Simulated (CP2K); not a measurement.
# PBE/DZVP-MOLOPT-SR-GTH (core potential) run of C3H9Sb (SMILES C[Sb](C)C)

Aim: the energy change on altering one bond length of C3H9Sb at PBE/DZVP-MOLOPT-SR-GTH (core potential), from 2 runs. 

The calculation is run with CP2K 2026.2.

1 further run of the same task is left out (set aside as unsound or not needed).

## (1) The molecule

C3H9Sb has 13 atoms, charge 0, and is taken as a singlet. As SMILES, `C[Sb](C)C`. The coordinates come from a PBE0-D4/def2-TZVP relaxation.

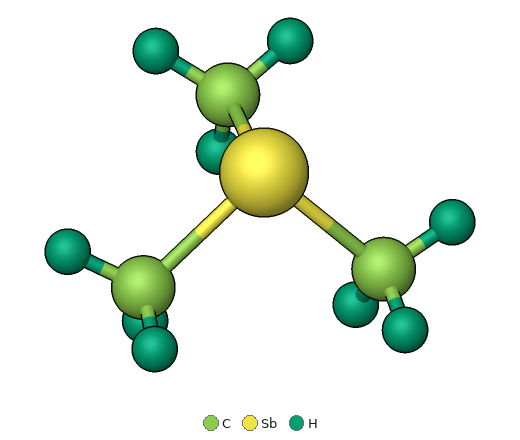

The structure, seen from a chosen angle (carbon green, antimony yellow, hydrogen teal).

## (2) A single-point energy at PBE/DZVP-MOLOPT-SR-GTH (core potential)

molecule.xyz reads:

```xyz
13

C     -0.627060     1.613630    -0.596750
Sb     0.652600    -0.078480    -0.986730
C      1.547960    -0.074710     0.975700
C     -0.846730    -1.547890    -0.491030
H     -0.031480     2.527050    -0.572700
H     -1.133390     1.486100     0.361170
H     -1.370260     1.702910    -1.390050
H      0.772940     0.002250     1.739680
H      2.112440    -0.996110     1.124100
H      2.230910     0.770880     1.066340
H     -0.382820    -2.531060    -0.402650
H     -1.598280    -1.586820    -1.280530
H     -1.326820    -1.287750     0.453470
```

qs.inp reads:

```
&global
    project_name qs
    run_type ENERGY
    print_level MEDIUM
&end

&force_eval
    method Quickstep
    &dft
        basis_set_file_name BASIS_MOLOPT
        potential_file_name GTH_POTENTIALS
        &qs
            method GPW
            eps_default 1.0E-10
        &end
        &mgrid
            cutoff 400
            rel_cutoff 50
            ngrids 4
        &end
        &poisson
            periodic NONE
            poisson_solver MULTIPOLE
        &end
        &scf
            scf_guess ATOMIC
            eps_scf 1.0E-06
            max_scf 80
            added_mos 10
            &diagonalization
                algorithm STANDARD
            &end
            &mixing
                method BROYDEN_MIXING
                alpha 0.3
                nbuffer 8
            &end
        &end
        &xc
            &xc_functional PBE
            &end
        &end
        &print
            &moments
                periodic F
                reference COM
                max_moment 1
            &end
            &mo ON
                energies T
                occupation_numbers T
                ndigits 6
                &each
                    qs_scf 0
                &end
                add_last NUMERIC
            &end
            &hirshfeld OFF
            &end
        &end
    &end
    &subsys
        &cell
            abc 10.8 12.1 10.1
            periodic NONE
        &end
        &topology
            coord_file_name molecule.xyz
            coord_file_format XYZ
            &center_coordinates
            &end
        &end
        &kind C
            basis_set DZVP-MOLOPT-SR-GTH-q4
            potential GTH-PBE-q4
        &end
        &kind Sb
            basis_set DZVP-MOLOPT-SR-GTH-q5
            potential GTH-PBE-q5
        &end
        &kind H
            basis_set DZVP-MOLOPT-SR-GTH-q1
            potential GTH-PBE-q1
        &end
    &end
&end
```

The run is started by

```sh
$ OMP_NUM_THREADS=1 cp2k.psmp -i qs.inp > qs.out 2>&1
```

Log:

```text
CP2K| version string:                                       CP2K version 2026.2
[...]
 GLOBAL| Method name                                                        CP2K
[...]
 GLOBAL| Run type                                                         ENERGY
[...]
 DFT| Spin restricted Kohn-Sham (RKS) calculation                            RKS
 DFT| Multiplicity                                                             1
[...]
 DFT| Charge                                                                   0
[...]
 FUNCTIONAL| PBE:
 QS| Method:                                                                 GPW
[...]
 QS| Density cutoff [a.u.]:                                                200.0
[...]
 QS| Relative density cutoff [a.u.]:                                        25.0
[...]
                             - Atoms:                                         13
[...]
                             - Spherical basis functions:                     97
[...]
 Number of electrons:                                                         26
[...]
     1 NoMix/Diag. 0.30E+00    1.5     0.86213735       -26.4877751491 -2.65E+01
[...]
    20 Broy./Diag. 0.30E+00    1.9     0.00000018       -27.9005223549 -2.11E-07
  *** SCF run converged in    20 steps ***
[...]
  Overlap energy of the core charge distribution:               0.00000278746538
  Self energy of the core charge distribution:                -64.65245855308110
  Core Hamiltonian energy:                                     19.58575016574211
  Hartree energy:                                              27.03554266035871
  Exchange-correlation energy:                                 -9.86935941538643
  Total energy:                                               -27.90052235490134
[...]
                     Mulliken Population Analysis
 #  Atom  Element  Kind  Atomic population                           Net charge
       1     C        1          4.407893                             -0.407893
       2     Sb       2          4.439431                              0.560569
       3     C        1          4.406291                             -0.406291
       4     C        1          4.407693                             -0.407693
       5     H        3          0.926668                              0.073332
       6     H        3          0.926911                              0.073089
       7     H        3          0.926475                              0.073525
       8     H        3          0.926153                              0.073847
       9     H        3          0.926256                              0.073744
      10     H        3          0.926353                              0.073647
      11     H        3          0.926645                              0.073355
      12     H        3          0.926374                              0.073626
[...]
  Dipole moment [Debye]
    X= -0.2951827E+00 Y=  0.3165985E-01 Z=  0.4968304E+00  Total=      0.5787708
 ENERGY| Total FORCE_EVAL ( QS ) energy [hartree]            -27.900522354901337
[...]
```

Wall time 38 s (1 thread of Arm Neoverse V2, shared host); peak memory 1.8 GiB.

## (3) The distorted shape at the same level

mol.inp reads:

```
&GLOBAL
   PROJECT_NAME mol
   RUN_TYPE ENERGY
   PRINT_LEVEL MEDIUM
&END GLOBAL

&FORCE_EVAL
   METHOD QS
   &DFT
      BASIS_SET_FILE_NAME BASIS_MOLOPT
      POTENTIAL_FILE_NAME GTH_POTENTIALS
      CHARGE 0
      MULTIPLICITY 1
      # Quickstep
      &QS
         METHOD GPW
         EPS_DEFAULT 1.0E-10
      &END QS
      # real-space grids
      &MGRID
         CUTOFF 400
         REL_CUTOFF 50
         NGRIDS 4
      &END MGRID
      # cluster boundary conditions
      &POISSON
         PERIODIC NONE
         POISSON_SOLVER MULTIPOLE
      &END POISSON
      # SCF settings
      &SCF
         SCF_GUESS ATOMIC
         EPS_SCF 1.0E-06
         MAX_SCF 150
         ADDED_MOS 5
         &DIAGONALIZATION
            ALGORITHM STANDARD
         &END DIAGONALIZATION
         &MIXING
            METHOD BROYDEN_MIXING
            ALPHA 0.3
            NBUFFER 8
         &END MIXING
      &END SCF
      # functional
      &XC
         &XC_FUNCTIONAL PBE
         &END XC_FUNCTIONAL
      &END XC
      # extra output
      &PRINT
         &MOMENTS
            PERIODIC F
            REFERENCE COM
            MAX_MOMENT 1
         &END MOMENTS
         &MO ON
            ENERGIES T
            OCCUPATION_NUMBERS T
            NDIGITS 6
            &EACH
               QS_SCF 0
            &END EACH
            ADD_LAST NUMERIC
         &END MO
         &HIRSHFELD OFF
         &END HIRSHFELD
      &END PRINT
   &END DFT
   # structure
   &SUBSYS
      # vacuum box
      &CELL
         ABC [angstrom] 11.1 12.3 10.1
         PERIODIC NONE
      &END CELL
      &COORD
         C     -0.402168     1.834035    -0.671103
         Sb     0.877492     0.141925    -1.061083
         C      1.772852     0.145695     0.901347
         C     -0.846730    -1.547890    -0.491030
         H      0.193412     2.747455    -0.647053
         H     -0.908498     1.706505     0.286817
         H     -1.145368     1.923315    -1.464403
         H      0.997832     0.222655     1.665327
         H      2.337332    -0.775705     1.049747
         H      2.455802     0.991285     0.991987
         H     -0.382820    -2.531060    -0.402650
         H     -1.598280    -1.586820    -1.280530
         H     -1.326820    -1.287750     0.453470
      &END COORD
      &TOPOLOGY
         &CENTER_COORDINATES
         &END CENTER_COORDINATES
      &END TOPOLOGY
      &KIND C
         BASIS_SET DZVP-MOLOPT-SR-GTH-q4
         POTENTIAL GTH-PBE-q4
      &END KIND
      &KIND Sb
         BASIS_SET DZVP-MOLOPT-SR-GTH-q5
         POTENTIAL GTH-PBE-q5
      &END KIND
      &KIND H
         BASIS_SET DZVP-MOLOPT-SR-GTH-q1
         POTENTIAL GTH-PBE-q1
      &END KIND
   &END SUBSYS
&END FORCE_EVAL
```

The run is started by

```sh
$ OMP_NUM_THREADS=1 cp2k.psmp mol.inp > mol.out
```

Log, cut to the lines that bear on the results:

```text
CP2K| version string:                                       CP2K version 2026.2
[...]
 GLOBAL| Method name                                                        CP2K
[...]
 GLOBAL| Run type                                                         ENERGY
[...]
 DFT| Spin restricted Kohn-Sham (RKS) calculation                            RKS
 DFT| Multiplicity                                                             1
[...]
 DFT| Charge                                                                   0
[...]
 FUNCTIONAL| PBE:
 QS| Method:                                                                 GPW
[...]
 QS| Density cutoff [a.u.]:                                                200.0
[...]
 QS| Relative density cutoff [a.u.]:                                        25.0
[...]
                             - Atoms:                                         13
[...]
                             - Spherical basis functions:                     97
[...]
 Number of electrons:                                                         26
[...]
     1 NoMix/Diag. 0.30E+00    1.5     0.86738989       -26.4316384323 -2.64E+01
[...]
    19 Broy./Diag. 0.30E+00    2.0     0.00000059       -27.8890405618  8.33E-06
  *** SCF run converged in    19 steps ***
[...]
  Overlap energy of the core charge distribution:               0.00000277736671
  Self energy of the core charge distribution:                -64.65245855308110
  Core Hamiltonian energy:                                     19.42963537222075
  Hartree energy:                                              27.14619588512954
  Exchange-correlation energy:                                 -9.81241604341303
  Total energy:                                               -27.88904056177715
[...]
                     Mulliken Population Analysis
 #  Atom  Element  Kind  Atomic population                           Net charge
       1     C        1          4.404477                             -0.404477
       2     Sb       2          4.475027                              0.524973
       3     C        1          4.402758                             -0.402758
       4     C        1          4.368169                             -0.368169
[...]
  Dipole moment [Debye]
    X=  0.1009774E+00 Y=  0.5155841E+00 Z=  0.4787750E+00  Total=      0.7108086
 ENERGY| Total FORCE_EVAL ( QS ) energy [hartree]            -27.889040561777151
[...]
```

Wall time 37 s (1 thread of Arm Neoverse V2, shared host); peak memory 1.8 GiB.

## (4) Summary of results

At PBE/DZVP-MOLOPT-SR-GTH (core potential):

```
                                                          quantity         value
                                         first shape: total energy  -27.90052 Eh
                                        first shape: dipole moment        0.58 D
                                          first shape: HOMO energy      -5.27 eV
                                          first shape: LUMO energy      -0.01 eV
                                        first shape: HOMO–LUMO gap       5.26 eV
                                     distorted shape: total energy  -27.88904 Eh
                                    distorted shape: dipole moment        0.71 D
                                      distorted shape: HOMO energy      -5.38 eV
                                      distorted shape: LUMO energy      -0.91 eV
                                    distorted shape: HOMO–LUMO gap       4.47 eV
energy change with the Sb2–C4 bond stretched from 2.157 to 2.481 Å      0.312 eV
```

In words: With the Sb2–C4 bond stretched from 2.157 to 2.481 Å the energy rises by 0.31 eV (7.2 kcal/mol). The first shape isn't relaxed at this level, so the change isn't measured from a minimum.
